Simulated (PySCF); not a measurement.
C2H10OSi2: NMR shielding calculation

- system: C2H10OSi2, SMILES C[SiH](C)O[SiH3]
- method: GIAO mPW1PW91/pcSseg-1 NMR shielding, non-relativistic, gas phase (PySCF 2.14.0)

The geometry comes from this level: GFN2-xTB. Figures and captions count atoms from 1; the log counts them from 0 in places.

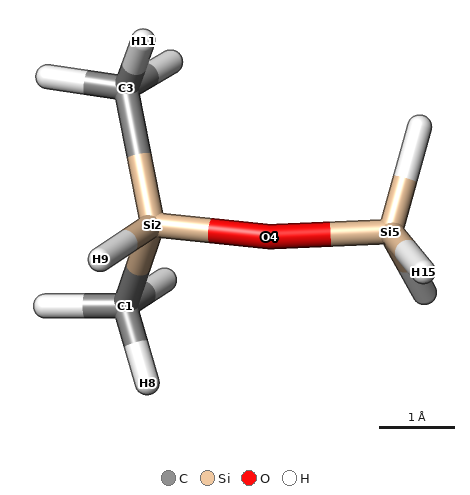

Fig. 1: The input geometry (stick view, seen at a tilt; atoms are numbered from 1 in the order of the input). Bond lengths as drawn: C–H 1.09 Å, C–Si 1.90 Å, H–Si 1.46 to 1.47 Å and O–Si 1.62 to 1.63 Å.

**Input**
```
{"job": {"kind": "nmr", "xc": "mPW1PW91", "basis": "pcSseg-1", "pop": true}, "charge": 0, "multiplicity": 1}
C     -1.693805    -1.038912    -0.433436
Si    -0.611419     0.119873     0.611983
C     -0.673072     1.890370    -0.072677
O      0.928109    -0.411595     0.581254
Si     2.406448    -0.805798     0.060374
H     -2.744333    -0.778681    -0.348406
H     -1.428523    -0.996719    -1.486807
H     -1.583985    -2.070414    -0.111963
H     -0.954105     0.059065     2.036550
H     -1.681755     2.290849    -0.048841
H     -0.040496     2.557179     0.505952
H     -0.327693     1.927410    -1.102756
H      2.269413    -1.878569    -0.925551
H      3.007412     0.383720    -0.543942
H      3.123392    -1.239787     1.256355
```

The first line tells a small driver script what to run in PySCF; the rest is the geometry in Å.

Launch command:
```bash
OMP_NUM_THREADS=1 python <driver script> task.json out
```

**Log**
```
coarse grid: 12712 points
cycle   1  E = -736.3046369913  dE =  2.201e-01  |g| = 8.487e-01  |ddm| = 3.343e+00
cycle   2  E = -736.1151693804  dE =  1.895e-01  |g| = 1.304e+00  |ddm| = 1.688e+00
cycle   3  E = -736.4367136404  dE = -3.215e-01  |g| = 1.434e-01  |ddm| = 1.210e+00
cycle   4  E = -736.4407803352  dE = -4.067e-03  |g| = 3.959e-02  |ddm| = 1.324e-01
cycle   5  E = -736.4411666717  dE = -3.863e-04  |g| = 5.165e-03  |ddm| = 3.476e-02
cycle   6  E = -736.4411729312  dE = -6.260e-06  |g| = 9.849e-04  |ddm| = 7.254e-03
final grid: 111200 points
cycle   7  E = -736.4786470551  dE = -1.651e-05  |g| = 6.774e-03  |ddm| = 1.442e-02
cycle   8  E = -736.4786380587  dE =  8.996e-06  |g| = 9.669e-03  |ddm| = 1.134e-02
cycle   9  E = -736.4786565329  dE = -1.847e-05  |g| = 9.450e-04  |ddm| = 6.905e-03
cycle  10  E = -736.4786567126  dE = -1.797e-07  |g| = 8.710e-05  |ddm| = 7.584e-04
cycle  11  E = -736.4786567143  dE = -1.661e-09  |g| = 2.635e-05  |ddm| = 1.066e-04
cycle  12  E = -736.4786567144  dE = -1.498e-10  |g| = 4.888e-06  |ddm| = 3.235e-05
```

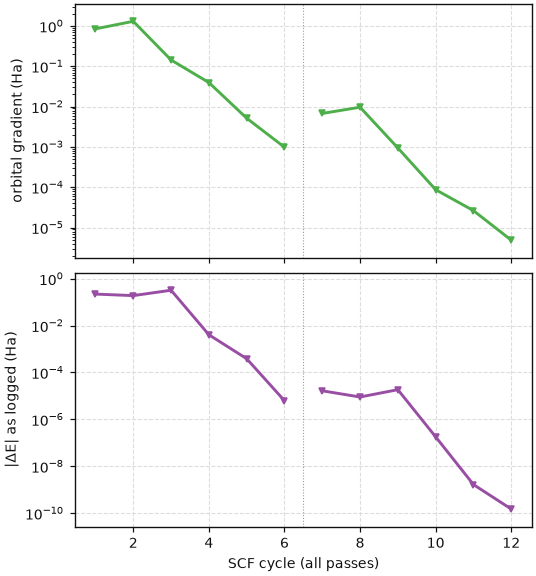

Fig. 2: Convergence of the self-consistent field: orbital gradient and size of the energy change against the SCF cycle. The dotted line marks the change from a coarse to the final integration grid. The first 6 cycles use a coarse grid, the final grid takes over at cycle 7, and the field converges after 12 cycles in all.

```
converged SCF energy = -736.4786567144

GIAO shielding tensors (ppm)
atom      isotropic    diamagn.    paramagn.     s11        s22        s33       span
  0 C      184.778     255.753     -70.975    176.181    185.496    192.656     16.475
  1 Si     352.992     880.547    -527.555    312.779    362.179    384.017     71.238
  2 C      184.974     255.832     -70.858    176.812    185.507    192.603     15.792
  3 O      311.702     400.224     -88.522    232.853    343.624    358.629    125.775
  4 Si     394.613     880.418    -485.804    357.877    362.633    463.330    105.454
  5 H       31.907      30.413       1.494     27.745     29.027     38.949     11.203
  6 H       31.476      32.994      -1.518     27.958     29.428     37.041      9.083
  7 H       31.343      31.332       0.010     27.202     28.805     38.021     10.818
  8 H       26.570      29.830      -3.259     23.322     24.811     31.579      8.257
  9 H       31.899      30.534       1.364     27.662     29.137     38.897     11.235
 10 H       31.328      31.307       0.021     27.231     28.697     38.056     10.824
 11 H       31.493      33.102      -1.609     27.997     29.419     37.063      9.066
 12 H       26.687      30.187      -3.500     23.033     25.440     31.587      8.554
 13 H       26.688      30.204      -3.515     23.021     25.501     31.543      8.522
 14 H       26.693      29.018      -2.325     23.129     24.877     32.073      8.944
```

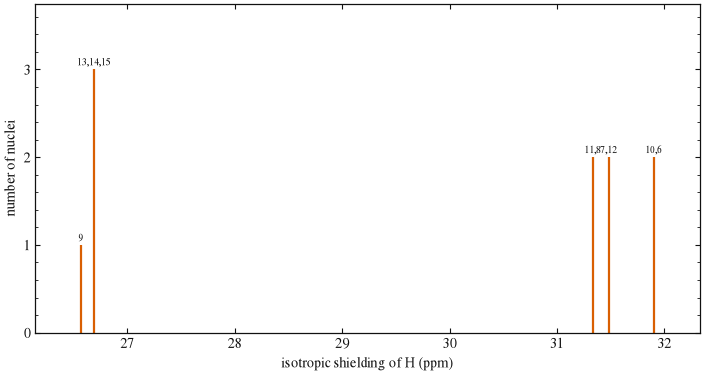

Fig. 3: Isotropic shieldings of the hydrogen nuclei in this fixed geometry, labelled by atom number; shielding grows to the right, so chemical shift grows to the left. The least shielded is H9 (26.6 ppm), the most shielded H6 (31.9 ppm).

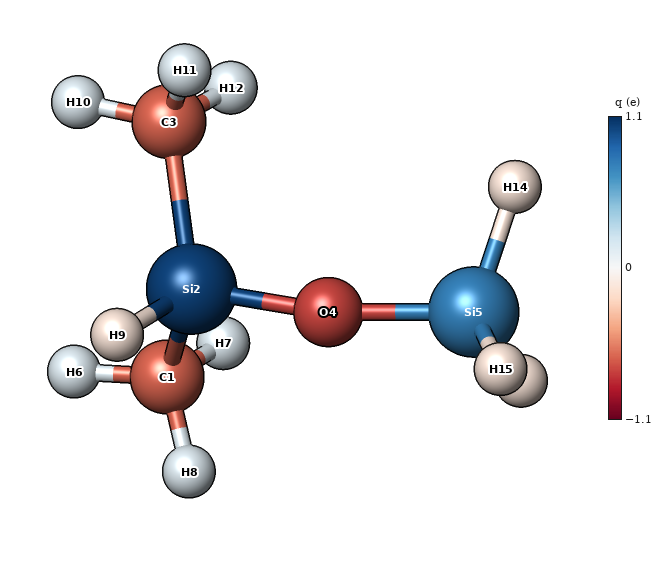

Fig. 4: Mulliken charges, as the colour of each atom (ball-and-stick view, seen at a tilt; atoms are numbered from 1 in the order of the input; Mulliken charges depend strongly on the basis). By element: C −0.64, Si +0.74 to +1.02, O −0.73 and H −0.14 to +0.14 e.

**Key numbers**

```json
{"quantity": "outcome", "value": "converged"}
{"quantity": "total energy", "value": "−736.478657 hartree"}
{"quantity": "HOMO", "value": "−8.19 eV"}
{"quantity": "LUMO", "value": "0.50 eV"}
{"quantity": "dipole moment", "value": "0.83 D"}
{"quantity": "isotropic shielding, C", "value": "184.8 to 185.0 ppm"}
{"quantity": "isotropic shielding, Si", "value": "353.0 to 394.6 ppm"}
{"quantity": "isotropic shielding, O", "value": "311.7 ppm"}
{"quantity": "isotropic shielding, H", "value": "26.6 to 31.9 ppm"}
{"quantity": "hardware", "value": "1 CPU thread, shared host"}
{"quantity": "wall time", "value": "16 s"}
{"quantity": "peak memory", "value": "0.73 GiB"}
```

Settings chosen away from the usual ones: mPW1PW91/pcSseg-1.

Hardware: one thread of Arm Neoverse V1. The machine was shared with other jobs.
